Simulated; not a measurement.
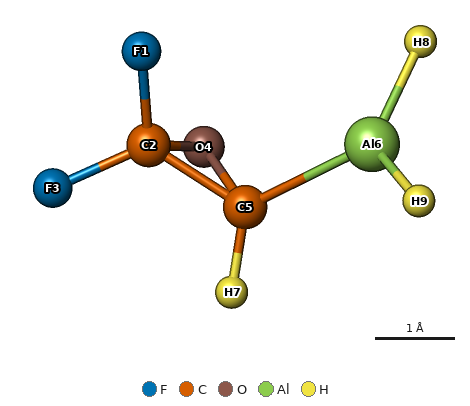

**Figure 1.** The structure as given in the input (ball-and-stick view, seen at a tilt; atoms are numbered from 1 in the order of the input). Sticks mark near contacts. Bond lengths as drawn: Al–C 1.98 Å, Al–H 1.58 Å, C–C 1.45 Å, C–F 1.33 to 1.35 Å, C–H 1.10 Å and C–O 1.33 to 1.52 Å.

# C2H3AlF2O: nudged elastic band (part 1 of 2)

C2H3AlF2O, computed with RKS r2SCANh/def2-SVP.

The run did not end well. It belongs to a series of runs on one base structure; here: band between the two ends. Figures and captions count atoms from 1; the log counts them from 0 in places.

### The input
```yaml
crystal:
  periodic: [false, false, false]
  atoms:
    - { symbol: F, position_ang: [1.041732, -1.63809, -0.035047] }
    - { symbol: C, position_ang: [1.082039, -0.428812, -0.626161] }
    - { symbol: F, position_ang: [2.347706, -0.176902, -0.951353] }
    - { symbol: O, position_ang: [0.153436, -0.184678, -1.547101] }
    - { symbol: C, position_ang: [0.136685, 0.60967, -0.247237] }
    - { symbol: Al, position_ang: [-1.359314, 0.158032, 0.962531] }
    - { symbol: H, position_ang: [0.521049, 1.625023, -0.416632] }
    - { symbol: H, position_ang: [-2.400958, -0.9295, 0.495519] }
    - { symbol: H, position_ang: [-1.433775, 0.918956, 2.348481] }
basis:
  gaussian: { orbitals: def2-SVP }
hamiltonian:
  xc: r2scanh
neb:
  order_check: false
  images: 5
  f_tol: 0.03
  max_iterations: 60
  final_atoms:
    - { symbol: F, position_ang: [1.10966406, -2.17083539, -0.70200226] }
    - { symbol: C, position_ang: [0.79641136, -0.88504447, -0.56642659] }
    - { symbol: F, position_ang: [1.91138551, -0.22658394, -0.19307836] }
    - { symbol: O, position_ang: [0.07003616, -0.32542903, -1.53017824] }
    - { symbol: C, position_ang: [-0.51083297, -0.42310707, -0.12637785] }
    - { symbol: Al, position_ang: [-0.64141035, 1.30733066, 0.81949815] }
    - { symbol: H, position_ang: [-0.20958733, 2.61550716, 0.05144029] }
    - { symbol: H, position_ang: [-1.25910816, -1.22615753, -0.07835259] }
    - { symbol: H, position_ang: [-1.17795828, 1.2880186, 2.30847746] }
  initial_path:
    images:
      - { positions_ang: [[1.041732, -1.63809, -0.035047], [1.082039, -0.428812, -0.626161], [2.347706, -0.176902, -0.951353], [0.153436, -0.184678, -1.547101], [0.136685, 0.60967, -0.247237], [-1.359314, 0.158032, 0.962531], [0.521049, 1.625023, -0.416632], [-2.400958, -0.9295, 0.495519], [-1.433775, 0.918956, 2.348481]] }
      - { positions_ang: [[0.92422066, -1.75252147, -0.19909177], [1.12041414, -0.51187359, -0.65670332], [2.39466133, -0.30415165, -1.01022583], [0.24744387, -0.0680416, -1.52077114], [0.27552439, 0.57317265, -0.20766746], [-1.28967552, 0.19611723, 0.94430619], [0.17911997, 1.71351026, -0.15056484], [-2.21027955, -1.00554765, 0.63727432], [-1.55282929, 1.11303482, 2.14644387]] }
      - { positions_ang: [[0.80670931, -1.86695295, -0.36313655], [1.15878927, -0.59493517, -0.68724564], [2.44161667, -0.4314013, -1.06909867], [0.34145173, 0.0485948, -1.49444128], [0.41436379, 0.53667531, -0.16809792], [-1.22003703, 0.23420247, 0.92608138], [-0.16280905, 1.80199752, 0.11550232], [-2.0196011, -1.08159531, 0.77902963], [-1.67188358, 1.30711364, 1.94440673]] }
      - { positions_ang: [[0.68919797, -1.98138442, -0.52718132], [1.19716441, -0.67799676, -0.71778796], [2.488572, -0.55865095, -1.1279715], [0.4354596, 0.1652312, -1.46811142], [0.55320318, 0.50017796, -0.12852838], [-1.15039855, 0.2722877, 0.90785657], [-0.50473808, 1.89048477, 0.38156948], [-1.82892266, -1.15764296, 0.92078495], [-1.79093787, 1.50119246, 1.7423696]] }
      - { positions_ang: [[0.82935333, -2.04453475, -0.58545497], [1.06358006, -0.74701266, -0.66733417], [2.2961765, -0.44796194, -0.81634045], [0.31365179, 0.00167779, -1.48880036], [0.19852446, 0.19241628, -0.12781154], [-0.98073582, 0.61730202, 0.87840376], [-0.4063545, 2.1321589, 0.27152642], [-1.63898449, -1.18048115, 0.5877391], [-1.58661134, 1.43013451, 1.93107222]] }
      - { positions_ang: [[0.96950869, -2.10768507, -0.64372862], [0.92999571, -0.81602857, -0.61688038], [2.10378101, -0.33727294, -0.50470941], [0.19184398, -0.16187562, -1.5094893], [-0.15615425, -0.1153454, -0.12709469], [-0.81107308, 0.96231634, 0.84895096], [-0.30797091, 2.37383303, 0.16148335], [-1.44904633, -1.20331934, 0.25469325], [-1.38228481, 1.35907655, 2.11977484]] }
      - { positions_ang: [[1.10966406, -2.17083539, -0.70200226], [0.79641136, -0.88504447, -0.56642659], [1.91138551, -0.22658394, -0.19307836], [0.07003616, -0.32542903, -1.53017824], [-0.51083297, -0.42310707, -0.12637785], [-0.64141035, 1.30733066, 0.81949815], [-0.20958733, 2.61550716, 0.05144029], [-1.25910816, -1.22615753, -0.07835259], [-1.17795828, 1.2880186, 2.30847746]] }
```

Run on 2 threads of Intel Xeon (Sapphire Rapids), 16 GiB of memory available, shared host.

Launch command:
```bash
dft run input.yaml --threads 2 --pin off --max-ram 3072MiB --backend cpu --events-out ev --progress --plain --runs-dir out
```

### What the program printed
```
Engine: dft, x86_64-unknown-linux-gnu
Functional definition: r2SCANh
  parameter a = 0.1
  parameter k0 = 0.174
  parameter k1 = 0.065
  parameter a1 = 4.9479
  exchange = (1 - a)*r2scan_x(k0 = k0, k1 = k1, a1 = a1) + a*exact_x
  correlation = r2scan_c
1090 factors; integrals over basis functions are off by at most 3.8e-4 eV
mean field evaluation 1: about -16179.9321 eV, gradient 4.3e1 eV
mean field evaluation 2: about -16177.8958 eV, gradient 5.5e1 eV
mean field evaluation 4: about -16183.4626 eV, gradient 3.3e0 eV
mean field evaluation 8: about -16183.5064 eV, gradient 4.3e-2 eV
mean field -16183.50640173 eV, -594.7328906891 hartree, gradient 5.2e-5 eV, S^2 0.000000; 0 other end points of the search recorded, 0 dependent functions left out
the calculation of the forces begins
reference -16183.50641104 eV, -594.7328910309 hartree; 27, 27 occupied and 76, 76 virtual orbitals, 1090 factors
1088 factors; integrals over basis functions are off by at most 1.2e-3 eV
mean field evaluation 16: about -16179.9265 eV, gradient 4.3e1 eV
mean field -16183.50640459 eV, -594.7328907942 hartree, gradient 9.6e-6 eV, S^2 0.000000; 0 other end points of the search recorded, 0 dependent functions left out
[... from here on the field's lines of each further geometry are left out, up to the last ...]
NEB iter   1: max|band force component| = 7.460e0 eV/Å  barrier→ = 6.5982 eV  barrier← = 6.5982 eV  Δτ_max = 0.2000 Å  (238 SCF iters)
NEB iter   2: max|band force component| = 4.318e0 eV/Å  barrier→ = 4.7780 eV  barrier← = 4.7780 eV  Δτ_max = 0.2000 Å  (164 SCF iters)
NEB iter   3: max|band force component| = 2.311e0 eV/Å  barrier→ = 3.7189 eV  barrier← = 3.7189 eV  Δτ_max = 0.2000 Å  (156 SCF iters)
NEB iter   4: max|band force component| = 4.646e0 eV/Å  barrier→ = 3.7593 eV  barrier← = 3.7593 eV  Δτ_max = 0.1022 Å  (154 SCF iters)
NEB iter   5: max|band force component| = 1.257e0 eV/Å  barrier→ = 3.7343 eV  barrier← = 3.7343 eV  Δτ_max = 0.1935 Å  (146 SCF iters)
NEB iter   6: max|band force component| = 1.357e0 eV/Å  barrier→ = 3.4226 eV  barrier← = 3.4226 eV  Δτ_max = 0.1984 Å  (143 SCF iters)
NEB iter   7: max|band force component| = 1.583e0 eV/Å  barrier→ = 3.2450 eV  barrier← = 3.2450 eV  Δτ_max = 0.2000 Å  (148 SCF iters)
NEB iter   8: max|band force component| = 1.759e0 eV/Å  barrier→ = 3.0405 eV  barrier← = 3.0405 eV  Δτ_max = 0.1002 Å  (154 SCF iters)
NEB iter   9: max|band force component| = 1.257e0 eV/Å  barrier→ = 2.7968 eV  barrier← = 2.7968 eV  Δτ_max = 0.1001 Å  (140 SCF iters)
NEB iter  10: max|band force component| = 1.014e0 eV/Å  barrier→ = 2.6913 eV  barrier← = 2.6913 eV  Δτ_max = 0.1000 Å  (145 SCF iters)
NEB iter  11: max|band force component| = 7.645e-1 eV/Å  barrier→ = 2.5947 eV  barrier← = 2.5947 eV  Δτ_max = 0.0995 Å  (145 SCF iters)
NEB iter  12: max|band force component| = 4.210e-1 eV/Å  barrier→ = 2.5036 eV  barrier← = 2.5036 eV  CI = image 3  Δτ_max = 0.0995 Å  (138 SCF iters)
NEB iter  13: max|band force component| = 3.830e-1 eV/Å  barrier→ = 2.4624 eV  barrier← = 2.4624 eV  CI = image 3  Δτ_max = 0.1003 Å  (142 SCF iters)
NEB iter  14: max|band force component| = 3.356e-1 eV/Å  barrier→ = 2.4152 eV  barrier← = 2.4152 eV  CI = image 3  Δτ_max = 0.0499 Å  (137 SCF iters)
NEB iter  15: max|band force component| = 3.055e-1 eV/Å  barrier→ = 2.3910 eV  barrier← = 2.3910 eV  CI = image 3  Δτ_max = 0.0501 Å  (132 SCF iters)
NEB iter  16: max|band force component| = 2.700e-1 eV/Å  barrier→ = 2.3752 eV  barrier← = 2.3752 eV  CI = image 3  Δτ_max = 0.1003 Å  (133 SCF iters)
NEB iter  17: max|band force component| = 1.997e-1 eV/Å  barrier→ = 2.3481 eV  barrier← = 2.3481 eV  CI = image 3  Δτ_max = 0.1003 Å  (139 SCF iters)
NEB iter  18: max|band force component| = 1.878e-1 eV/Å  barrier→ = 2.3294 eV  barrier← = 2.3294 eV  CI = image 3  Δτ_max = 0.1004 Å  (138 SCF iters)
NEB iter  19: max|band force component| = 2.309e-1 eV/Å  barrier→ = 2.3178 eV  barrier← = 2.3178 eV  CI = image 3  Δτ_max = 0.0499 Å  (141 SCF iters)
NEB iter  20: max|band force component| = 2.472e-1 eV/Å  barrier→ = 2.3159 eV  barrier← = 2.3159 eV  CI = image 3  Δτ_max = 0.0250 Å  (136 SCF iters)
NEB iter  21: max|band force component| = 1.704e-1 eV/Å  barrier→ = 2.3153 eV  barrier← = 2.3153 eV  CI = image 3  Δτ_max = 0.0250 Å  (134 SCF iters)
NEB iter  22: max|band force component| = 8.379e-2 eV/Å  barrier→ = 2.3144 eV  barrier← = 2.3144 eV  CI = image 3  Δτ_max = 0.0272 Å  (136 SCF iters)
NEB iter  23: max|band force component| = 4.762e-2 eV/Å  barrier→ = 2.3141 eV  barrier← = 2.3141 eV  CI = image 3  Δτ_max = 0.0057 Å  (134 SCF iters)
NEB iter  24: max|band force component| = 3.942e-2 eV/Å  barrier→ = 2.3140 eV  barrier← = 2.3140 eV  CI = image 3  Δτ_max = 0.0013 Å  (107 SCF iters)
the calculation of the forces begins
reference -16183.37463792 eV, -594.7280484583 hartree; 27, 27 occupied and 76, 76 virtual orbitals, 1090 factors
1090 factors; integrals over basis functions are off by at most 9.4e-4 eV
mean field evaluation 928: about -16181.0466 eV, gradient 7.6e0 eV
mean field -16181.19239669 eV, -594.6478525723 hartree, gradient 4.9e-5 eV, S^2 0.000000; 1 other end points of the search recorded, 0 dependent functions left out
the calculation of the forces begins
reference -16181.19240615 eV, -594.6478529198 hartree; 27, 27 occupied and 76, 76 virtual orbitals, 1090 factors
NEB iter  25: max|band force component| = 2.870e-2 eV/Å  barrier→ = 2.3140 eV  barrier← = 2.3140 eV  CI = image 3  Δτ_max = 0.0000 Å  (239 SCF iters)
```

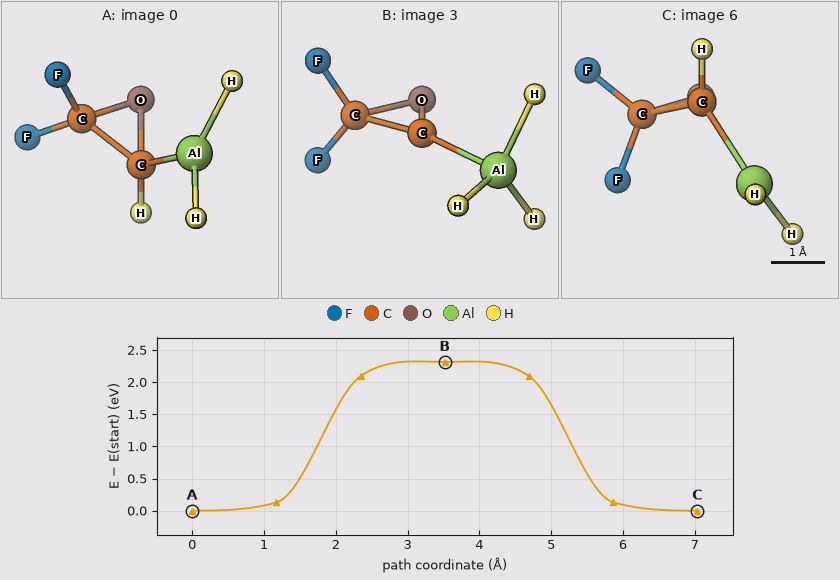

**Figure 2.** Images of the last band (counted from 0; ball-and-stick, seen at a tilt) above the energy along the path; the line is a cubic interpolation that uses the forces. The highest image is number 3, 2.314 eV above the start and 2.314 eV above the end (the climbing image); start and end have the same energy. The path is 7.03 Å long. The band had not converged after 25 iterations.

The r2SCANh/def2-SVP path search behind this (9 atoms in its input) lasted 7.1 min of wall time on 2 threads of Intel Xeon Platinum 8488C (Sapphire Rapids). The machine was shared, so the time is rough. The program was a development build.
